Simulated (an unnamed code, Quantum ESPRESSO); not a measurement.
# Mg(0001), 4 layers against a metal electrode, part 2 of 5

Wanted: the capacitance of Mg(0001), 4 layers by the effective screening medium.

Quantum ESPRESSO 7.5; plane-wave DFT, PBE, GBRV ultrasoft pseudopotentials; geometry by the unnamed code with PAW datasets.

So far. Step 2 (Relaxation with the unnamed code):  Held were the atoms numbered 1 and 2; the forces quoted are those on the free ones.

## (3) Ground state: charge -0.0268 e

ESM with bc3 puts vacuum below and a metal electrode at the cell's upper end, z = c/2, which holds the counter charge and sets the zero of potential. tot_charge counts missing electrons, so a negative value adds electrons. The energies and forces that the log prints for charged cells are not used here.

Level of this step: plane-wave DFT, PBE, GBRV ultrasoft pseudopotentials (Quantum ESPRESSO 7.5).

q0.in

```
&control
  prefix = 'q0'
  outdir = './out'
  pseudo_dir = './pseudo'
  calculation = 'scf'
  tprnfor = .true.
/
&system
  ibrav = 0
  nat = 4
  ntyp = 1
  ecutwfc = 40
  ecutrho = 200
  occupations = 'smearing'
  smearing = 'mv'
  degauss = 0.02
  assume_isolated = 'esm'
  esm_bc = 'bc3'
  tot_charge = -0.0268
/
&electrons
  conv_thr = 1e-08
  mixing_beta = 0.4
  electron_maxstep = 120
  mixing_mode = 'local-TF'
/
ATOMIC_SPECIES
  Mg  24.3050  mg_pbe_v1.4.uspp.F.UPF
CELL_PARAMETERS angstrom
  3.20999999997226 0.00000000000000 0.00000000000000
  1.60499999998613 2.77994154612402 0.00000000000000
  0.00000000000000 0.00000000000000 22.81956000000000
ATOMIC_POSITIONS crystal
  Mg  0.666666666667 0.666666666667 -0.106588784706
  Mg  0.000000000000 0.000000000000 0.007634276594
  Mg  0.666666666667 0.666666666667 0.122238692626
  Mg  0.000000000000 0.000000000000 0.238054947945
K_POINTS automatic
  12 12 1 0 0 0
```

Launch:

```bash
$ OMP_NUM_THREADS=1 mpirun -n 8 pw.x -nk 8 -in q0.in > q0.out
```

The log of the run:

```text
Program PWSCF v.7.5 starts
[citation notice left out]

     Parallel version (MPI & OpenMP), running on       8 processor cores
     Number of MPI processes:                 8
     Threads/MPI process:                     1

     MPI processes distributed on     1 nodes
[...]
Current dimensions of program PWSCF are:
     Max number of different atomic species (ntypx) = 10
     Max number of k-points (npk) =  40000
     Max angular momentum in pseudopotentials (lmaxx) =  4
     Message from routine setup:
     using ibrav=0 with symmetry is DISCOURAGED, use correct ibrav instead

     K-points division:     npool     =       8
     Subspace diagonalization in iterative solution of the eigenvalue problem:
     a serial algorithm will be used

     G-vector sticks info
     --------------------
     sticks:   dense  smooth     PW     G-vecs:    dense   smooth      PW
     Sum         511     409    121                65781    46985    8293

     Using Slab Decomposition

     bravais-lattice index     =            0
     lattice parameter (alat)  =       6.0660  a.u.
     unit-cell volume          =    1374.1830 (a.u.)^3
     number of atoms/cell      =            4
     number of atomic types    =            1
     number of electrons       =        40.03
     number of Kohn-Sham states=           24
     kinetic-energy cutoff     =      40.0000  Ry
     charge density cutoff     =     200.0000  Ry
     scf convergence threshold =      1.0E-08
     mixing beta               =       0.4000
     number of iterations used =            8  local-TF  mixing
     Exchange-correlation=  SLA  PW   PBX  PBC
                           (   1   4   3   4   0   0   0)

     Effective Screening Medium Method
     =================================
     Boundary Conditions: Vacuum-Slab-Metal
     total charge in unit cell        =  -0.0268
     grid points for fit at edges     =        4

     celldm(1)=   6.066021  celldm(2)=   0.000000  celldm(3)=   0.000000
     celldm(4)=   0.000000  celldm(5)=   0.000000  celldm(6)=   0.000000

     crystal axes: (cart. coord. in units of alat)
               a(1) = (   1.000000   0.000000   0.000000 )
               a(2) = (   0.500000   0.866025   0.000000 )
               a(3) = (   0.000000   0.000000   7.108897 )

     reciprocal axes: (cart. coord. in units 2 pi/alat)
               b(1) = (  1.000000 -0.577350  0.000000 )
               b(2) = (  0.000000  1.154701  0.000000 )
               b(3) = (  0.000000  0.000000  0.140669 )

     PseudoPot. # 1 for Mg read from file:
     ./pseudo/mg_pbe_v1.4.uspp.F.UPF
     Pseudo is Ultrasoft, Zval = 10.0
     Generated by new atomic code, or converted to UPF format
     Using radial grid of  821 points,  7 beta functions with:
                l(1) =   0
                l(2) =   0
                l(3) =   0
                l(4) =   1
                l(5) =   1
                l(6) =   2
                l(7) =   2
     Q(r) pseudized with  8 coefficients,  rinner =    1.200   1.200   1.200
                                                       1.200   1.200

     atomic species   valence    mass     pseudopotential
     Mg               10.00    24.30500     Mg( 1.00)

      6 Sym. Ops. (no inversion) found

   Cartesian axes

     site n.     atom                  positions (alat units)
         1        Mg     tau(   1) = (   1.0000000   0.5773503  -0.7577287  )
         2        Mg     tau(   2) = (   0.0000000   0.0000000   0.0542713  )
         3        Mg     tau(   3) = (   1.0000000   0.5773503   0.8689823  )
         4        Mg     tau(   4) = (   0.0000000   0.0000000   1.6923082  )

     number of k points=    19  Marzari-Vanderbilt smearing, width (Ry)=  0.0200
                       cart. coord. in units 2pi/alat
        k(    1) = (   0.0000000   0.0000000   0.0000000), wk =   0.0138889
        k(    2) = (   0.0000000   0.0962250   0.0000000), wk =   0.0833333
        k(    3) = (   0.0000000   0.1924501   0.0000000), wk =   0.0833333
        k(    4) = (   0.0000000   0.2886751   0.0000000), wk =   0.0833333
        k(    5) = (   0.0000000   0.3849002   0.0000000), wk =   0.0833333
        k(    6) = (   0.0000000   0.4811252   0.0000000), wk =   0.0833333
        k(    7) = (   0.0000000  -0.5773503   0.0000000), wk =   0.0416667
        k(    8) = (   0.0833333   0.1443376   0.0000000), wk =   0.0833333
        k(    9) = (   0.0833333   0.2405626   0.0000000), wk =   0.1666667
        k(   10) = (   0.0833333   0.3367877   0.0000000), wk =   0.1666667
[...]
k(   19) = (   0.3333333  -0.5773503   0.0000000), wk =   0.0277778

     Dense  grid:    65781 G-vectors     FFT dimensions: (  27,  27, 200)

     Smooth grid:    46985 G-vectors     FFT dimensions: (  25,  25, 180)

     Initial potential from superposition of free atoms

     starting charge      38.7991, renormalised to      40.0268

     negative rho (up, down):  5.619E-04 0.000E+00
     Starting wfcs are   20 randomized atomic wfcs +    4 random wfcs

     Self-consistent Calculation

     iteration #  1     ecut=    40.00 Ry     beta= 0.40
     Davidson diagonalization with overlap
     c_bands:  1 eigenvalues not converged
     c_bands:  1 eigenvalues not converged
     ethr =  1.00E-02,  avg # of iterations = 19.3

     negative rho (up, down):  4.011E-03 0.000E+00

     total energy              =    -501.32989800 Ry
     estimated scf accuracy    <       1.75789310 Ry

     iteration #  2     ecut=    40.00 Ry     beta= 0.40
[...]
negative rho (up, down):  7.515E-03 0.000E+00

[...]
total energy              =    -501.25271407 Ry
     estimated scf accuracy    <       0.45214849 Ry

     iteration #  3     ecut=    40.00 Ry     beta= 0.40
[...]
negative rho (up, down):  1.097E-02 0.000E+00

[...]
total energy              =    -501.22327773 Ry
     estimated scf accuracy    <       0.14292932 Ry

     iteration #  4     ecut=    40.00 Ry     beta= 0.40
[...]
negative rho (up, down):  1.392E-02 0.000E+00

[...]
total energy              =    -501.24525466 Ry
     estimated scf accuracy    <       0.01951398 Ry

     iteration #  5     ecut=    40.00 Ry     beta= 0.40
[...]
negative rho (up, down):  9.221E-03 0.000E+00

[...]
total energy              =    -501.25360617 Ry
     estimated scf accuracy    <       0.00120256 Ry

     iteration #  8     ecut=    40.00 Ry     beta= 0.40
[...]
c_bands:  1 eigenvalues not converged
[...]
negative rho (up, down):  5.611E-03 0.000E+00

[...]
total energy              =    -501.25618809 Ry
     estimated scf accuracy    <       0.00030142 Ry

     iteration #  9     ecut=    40.00 Ry     beta= 0.40
[...]
c_bands:  1 eigenvalues not converged
     c_bands:  2 eigenvalues not converged
     c_bands:  1 eigenvalues not converged
[...]
negative rho (up, down):  2.838E-03 0.000E+00

[...]
total energy              =    -501.25822730 Ry
     estimated scf accuracy    <       0.00088314 Ry

     iteration # 10     ecut=    40.00 Ry     beta= 0.40
[...]
c_bands:  1 eigenvalues not converged
     c_bands:  2 eigenvalues not converged
     c_bands:  1 eigenvalues not converged
[...]
negative rho (up, down):  6.177E-04 0.000E+00

[...]
total energy              =    -501.25631214 Ry
     estimated scf accuracy    <       0.00066826 Ry

     iteration # 11     ecut=    40.00 Ry     beta= 0.40
[...]
c_bands:  1 eigenvalues not converged
     c_bands:  2 eigenvalues not converged
     c_bands:  2 eigenvalues not converged
[...]
negative rho (up, down):  3.824E-05 0.000E+00

[...]
total energy              =    -501.25604393 Ry
     estimated scf accuracy    <       0.00012868 Ry

     iteration # 12     ecut=    40.00 Ry     beta= 0.40
[...]
c_bands:  1 eigenvalues not converged
     c_bands:  1 eigenvalues not converged
     c_bands:  1 eigenvalues not converged
[...]
negative rho (up, down):  3.147E-04 0.000E+00

[...]
total energy              =    -501.25471315 Ry
     estimated scf accuracy    <       0.00003888 Ry

     iteration # 13     ecut=    40.00 Ry     beta= 0.40
[...]
c_bands:  1 eigenvalues not converged
[...]
negative rho (up, down):  4.352E-05 0.000E+00

[...]
total energy              =    -501.25447807 Ry
     estimated scf accuracy    <       0.00001128 Ry

     iteration # 14     ecut=    40.00 Ry     beta= 0.40
[...]
c_bands:  1 eigenvalues not converged
[...]
negative rho (up, down):  2.553E-05 0.000E+00

[...]
total energy              =    -501.25482791 Ry
     estimated scf accuracy    <       0.00000867 Ry

     iteration # 15     ecut=    40.00 Ry     beta= 0.40
[...]
negative rho (up, down):  2.346E-05 0.000E+00

[...]
total energy              =    -501.25497443 Ry
     estimated scf accuracy    <       0.00000636 Ry

     iteration # 16     ecut=    40.00 Ry     beta= 0.40
[...]
negative rho (up, down):  2.555E-05 0.000E+00

[...]
total energy              =    -501.25497103 Ry
     estimated scf accuracy    <       0.00000254 Ry

     iteration # 17     ecut=    40.00 Ry     beta= 0.40
[...]
negative rho (up, down):  2.924E-05 0.000E+00

[...]
total energy              =    -501.25496509 Ry
     estimated scf accuracy    <       0.00000051 Ry

     iteration # 18     ecut=    40.00 Ry     beta= 0.40
[...]
negative rho (up, down):  3.021E-05 0.000E+00

[...]
total energy              =    -501.25493190 Ry
     estimated scf accuracy    <       0.00000007 Ry

     iteration # 19     ecut=    40.00 Ry     beta= 0.40
[...]
negative rho (up, down):  2.858E-05 0.000E+00

[...]
total energy              =    -501.25490703 Ry
     estimated scf accuracy    <       0.00000003 Ry

     iteration # 20     ecut=    40.00 Ry     beta= 0.40
[...]
negative rho (up, down):  2.494E-05 0.000E+00

[...]
total energy              =    -501.25489737 Ry
     estimated scf accuracy    <       0.00000003 Ry

     iteration # 21     ecut=    40.00 Ry     beta= 0.40
[...]
negative rho (up, down):  2.452E-05 0.000E+00

[...]
End of self-consistent calculation

          k = 0.0000 0.0000 0.0000 (  5775 PWs)   bands (ev):

   -77.8662 -77.8580 -77.6140 -77.5984 -44.6540 -44.6474 -44.6126 -44.6126
   -44.6039 -44.6039 -44.3925 -44.3715 -44.3693 -44.3693 -44.3536 -44.3536
    -8.1905  -7.4208  -6.1527  -4.4194  -2.6804  -0.5841   0.6392   1.6478

          k = 0.0000 0.0962 0.0000 (  5833 PWs)   bands (ev):

   -77.8661 -77.8579 -77.6138 -77.5983 -44.6538 -44.6473 -44.6141 -44.6130
   -44.6054 -44.6042 -44.3922 -44.3722 -44.3701 -44.3697 -44.3550 -44.3540
    -8.0549  -7.2861  -6.0191  -4.2864  -2.5540  -0.4557   0.7723   1.7788

          k = 0.0000 0.1925 0.0000 (  5831 PWs)   bands (ev):

   -77.8657 -77.8576 -77.6135 -77.5980 -44.6533 -44.6467 -44.6181 -44.6140
   -44.6094 -44.6053 -44.3914 -44.3758 -44.3708 -44.3706 -44.3590 -44.3550
    -7.6494  -6.8831  -5.6196  -3.8894  -2.1748  -0.0747   1.1664   2.1614

          k = 0.0000 0.2887 0.0000 (  5849 PWs)   bands (ev):

   -77.8653 -77.8571 -77.6131 -77.5975 -44.6526 -44.6461 -44.6237 -44.6154
   -44.6149 -44.6066 -44.3903 -44.3812 -44.3722 -44.3708 -44.3644 -44.3563
    -6.9777  -6.2157  -4.9583  -3.2349  -1.5429   0.5255   1.7893   2.4387

          k = 0.0000 0.3849 0.0000 (  5862 PWs)   bands (ev):

   -77.8649 -77.8567 -77.6126 -77.5971 -44.6519 -44.6454 -44.6292 -44.6204
   -44.6168 -44.6080 -44.3894 -44.3866 -44.3736 -44.3711 -44.3694 -44.3577
    -6.0460  -5.2900  -4.0431  -2.3454  -0.6601   0.1549   0.8854   1.5957

          k = 0.0000 0.4811 0.0000 (  5880 PWs)   bands (ev):

   -77.8646 -77.8564 -77.6123 -77.5968 -44.6514 -44.6449 -44.6332 -44.6245
   -44.6178 -44.6090 -44.3910 -44.3885 -44.3747 -44.3734 -44.3707 -44.3587
    -4.8630  -4.1168  -2.9000  -1.9070  -1.0048  -0.9131   0.2027   0.5234

[...]
the Fermi energy is    -1.6480 ev

!    total energy              =    -501.25492637 Ry
     estimated scf accuracy    <          3.2E-09 Ry
     smearing contrib. (-TS)   =      -0.00092644 Ry
     internal energy E=F+TS    =    -501.25399994 Ry

     The total energy is F=E-TS. E is the sum of the following terms:
     one-electron contribution =  -20018.03073464 Ry
     hartree contribution      =    9989.48889097 Ry
     xc contribution           =     -67.40262264 Ry
     ewald contribution        =    9594.69046637 Ry

     convergence has been achieved in  21 iterations

     Forces acting on atoms (cartesian axes, Ry/au):

     atom    1 type  1   force =     0.00000000    0.00000000   -0.00180751
     atom    2 type  1   force =     0.00000000    0.00000000    0.00192340
     atom    3 type  1   force =     0.00000000    0.00000000    0.00002565
     atom    4 type  1   force =     0.00000000    0.00000000    0.00028626

     Total force =     0.002655     Total SCF correction =     0.000342
     SCF correction compared to forces is large: reduce conv_thr to get better values

[...]
=------------------------------------------------------------------------------=
   JOB DONE.
=------------------------------------------------------------------------------=
[...]
```

Numbers from this step:

| Item | Value |
| --- | --- |
| Fermi energy | -1.648 eV |
| vacuum line at the lower end of the cell, over the Fermi level | 3.794 eV |
| slope of the potential above | -0.5411 eV/Å |
| vacuum line at the upper end of the cell, over the Fermi level | 1.649 eV |

The potential energy, planar mean oscillates, so the rows of the table below give means over windows of 2.63 Å about each position, cut where the curve ends. Its maxima inside the range that stand out by 2 % of the span (Å: eV): -1.1: 0.984, 1.5: 1.04, 4.1: 1.10, 7.9: 3.31. Its minima: -2.4: -10.9, 0.2: -10.7, 2.7: -10.8, 5.5: -10.9.

Electrostatic potential energy of an electron; zero at the Fermi level. The potential energy, planar mean by z; means over each step:

```csv
z (Å),"potential energy, planar mean (eV)"
-10.10,3.79
-7.47,3.79
-4.84,3.25
-2.21,-3.75
0.42,-3.67
3.05,-3.66
5.68,-3.56
8.31,3.05
10.94,2.16
```

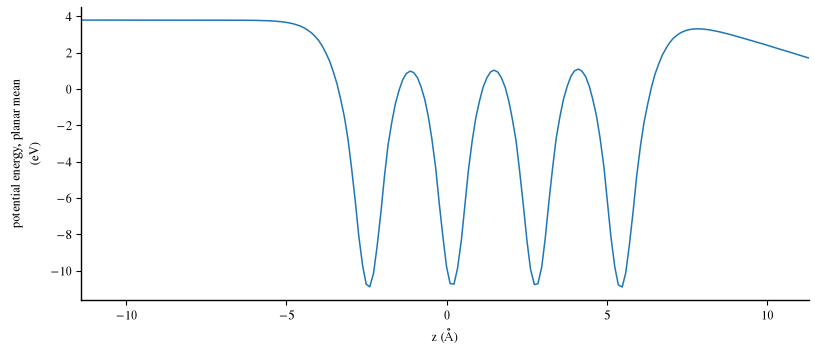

Potential energy, planar mean, plotted against z.

The run needed 21 iterations to bring the estimated error under 1e-08 Ry.

Inside the slab this potential holds the local part of the pseudopotentials, which can be repulsive at the nuclei; only its value in the vacuum has a meaning of its own.

Gauss's law asks for a slope of 180.95 q/A = -0.543 eV/Å in the gap; the run gives -0.541.

## (4) SCF with pw.x: charge -0.0134 e

The charge is stepped; where the run before has converged, its density is the start.

q1.in is the input of step 3 with these lines changed:

```diff
@@ -1,3 +1,3 @@
 &control
-  prefix = 'q0'
+  prefix = 'q1'
   outdir = './out'
@@ -18,3 +18,3 @@
   esm_bc = 'bc3'
-  tot_charge = -0.0268
+  tot_charge = -0.0134
 /
@@ -25,2 +25,3 @@
   mixing_mode = 'local-TF'
+  startingpot = 'file'
 /
```

Launch:

```bash
$ cp -r out/q0.save out/q1.save
$ OMP_NUM_THREADS=1 mpirun -n 8 pw.x -nk 8 -in q1.in > q1.out
```

The log of the run:

```text
[banner, memory and clock lines left out]
Program PWSCF v.7.5 starts
[...]
Message from routine setup:
[...]
number of electrons       =        40.01
     number of Kohn-Sham states=           24
     kinetic-energy cutoff     =      40.0000  Ry
     charge density cutoff     =     200.0000  Ry
[...]
number of k points=    19  Marzari-Vanderbilt smearing, width (Ry)=  0.0200
[...]
Dense  grid:    65781 G-vectors     FFT dimensions: (  27,  27, 200)
[...]
The initial density is read from file :
[...]
negative rho (up, down):  2.451E-05 0.000E+00
     Starting wfcs are   20 randomized atomic wfcs +    4 random wfcs
[...]
negative rho (up, down):  3.374E-05 0.000E+00
[...]
estimated scf accuracy    <       0.37351564 Ry
[...]
negative rho (up, down):  8.246E-05 0.000E+00
[...]
estimated scf accuracy    <       0.12309546 Ry
[...]
negative rho (up, down):  4.212E-08 0.000E+00
[...]
estimated scf accuracy    <       0.00601858 Ry
[...]
estimated scf accuracy    <       0.00061980 Ry
[...]
estimated scf accuracy    <       0.00027675 Ry
[...]
estimated scf accuracy    <       0.00038507 Ry
[...]
estimated scf accuracy    <       0.00037742 Ry
[...]
estimated scf accuracy    <       0.00025809 Ry
[...]
estimated scf accuracy    <       0.00004978 Ry
[...]
estimated scf accuracy    <       0.00008328 Ry
[...]
estimated scf accuracy    <       0.00012434 Ry
[...]
negative rho (up, down):  9.053E-08 0.000E+00
[...]
estimated scf accuracy    <       0.00005029 Ry
[...]
negative rho (up, down):  3.547E-06 0.000E+00
[...]
estimated scf accuracy    <       0.00001699 Ry
[...]
negative rho (up, down):  2.402E-06 0.000E+00
[...]
estimated scf accuracy    <       0.00000217 Ry
[...]
negative rho (up, down):  5.333E-06 0.000E+00
[...]
estimated scf accuracy    <       0.00000082 Ry
[...]
negative rho (up, down):  2.713E-05 0.000E+00
[...]
estimated scf accuracy    <       0.00000133 Ry
[...]
negative rho (up, down):  2.917E-05 0.000E+00
[...]
estimated scf accuracy    <       0.00000024 Ry
[...]
negative rho (up, down):  2.648E-05 0.000E+00
[...]
estimated scf accuracy    <       0.00000019 Ry
[...]
negative rho (up, down):  2.754E-05 0.000E+00
[...]
estimated scf accuracy    <       0.00000003 Ry
[...]
negative rho (up, down):  2.832E-05 0.000E+00
[...]
the Fermi energy is    -2.6949 ev
!    total energy              =    -501.25240986 Ry
     estimated scf accuracy    <          4.8E-09 Ry
     smearing contrib. (-TS)   =      -0.00097772 Ry
     internal energy E=F+TS    =    -501.25143215 Ry
[...]
one-electron contribution =  -20014.94488899 Ry
     hartree contribution      =    9986.40152940 Ry
     xc contribution           =     -67.39853893 Ry
     ewald contribution        =    9594.69046637 Ry
     convergence has been achieved in  20 iterations
[...]
Total force =     0.002590     Total SCF correction =     0.000154
[...]
```

Read from the output:

| Property | Result |
| --- | --- |
| Fermi energy | -2.695 eV |
| vacuum line at the lower end of the cell, over the Fermi level | 3.789 eV |
| slope of the potential above | -0.2705 eV/Å |
| vacuum line at the upper end of the cell, over the Fermi level | 2.696 eV |

The electrode's potential over the Fermi level goes from 1.649 to 2.696 eV, the far face's from 3.794 to 3.789 eV.

(Part 2 of 5 ends here.)

[Logs are printed without paths, hosts, clocks, repeated set-up lines and the standing remarks that a program may print on its own settings, such as how far it seeks lower states.]

[Hosts, paths, dates, database ids (printed as entryN), source tags and the programs' standing remarks are cut or masked in the printed files.]

[Maps of the electrostatic potential energy from the unnamed code leave out the sawtooth potential of an applied field or a dipole correction, so their vacuum need not be flat; planar profiles and work functions include it.]
